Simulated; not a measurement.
# Electronic density of states of 1T-MgBr₂/h-BN heterobilayer by layer

1T-MgBr₂/h-BN heterobilayer. The cell has 122 atoms, relaxed with the functional used here. Computed with LDA (a plane-wave cutoff of 420 eV and the Γ point alone).

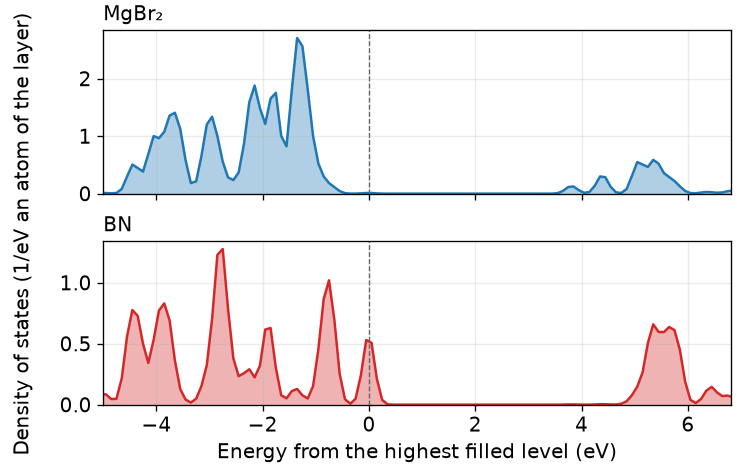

The highest filled states lie on BN (99 % of those in the uppermost 0.3 eV). The lowest empty states lie on MgBr₂ (97 % of those in the first 0.3 eV). So an electron and a hole would settle in different layers: a type-II line-up. The gap of the stack is 3.8 eV. LDA as a rule gives too small a gap.

The run (SCF and DOS, LDA, Mg16B37Br32N37, 122 atoms, k-mesh 1×1×1, cutoff 420 eV) took 45 s on 8 threads of Arm Neoverse V2, shared host.
